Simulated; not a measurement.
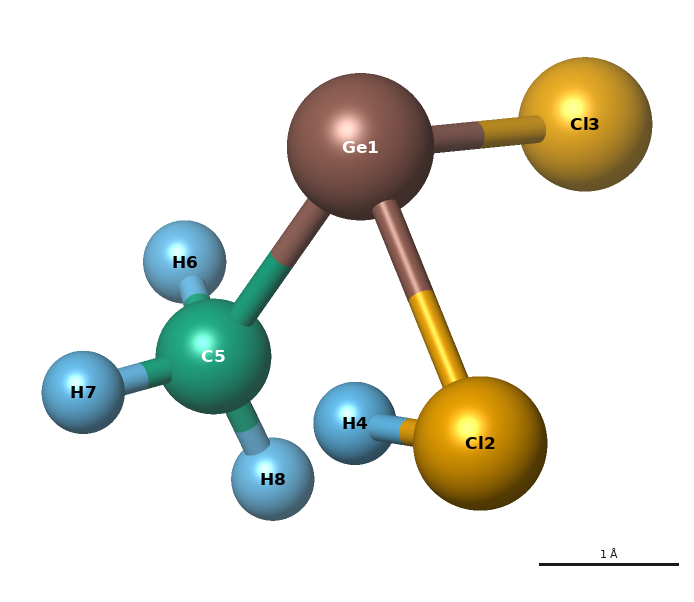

Orthographic view with a scale bar. Computed geometry: PBE0-D4/def2-TZVP saddle-point search.

Write Cartesian coordinates in Å in the frame of the picture: x to the right, y up, z towards the viewer, origin at the mean of the atomic positions.

```xyz
8
CH4Cl2Ge
Ge   0.32   1.31   0.70
Cl   1.18  -0.83   1.81
Cl   1.94   1.47  -0.79
H    0.27  -0.69   0.66
C   -0.75  -0.20  -0.39
H   -0.95   0.48  -1.22
H   -1.69  -0.46   0.10
H   -0.32  -1.09  -0.87
```

Cost: a run of the calculation behind this (8 atoms in its input) took 7.4 s of wall time on 4 threads of Arm Neoverse V1. The host was shared, so the time is rough. The program was a development build.
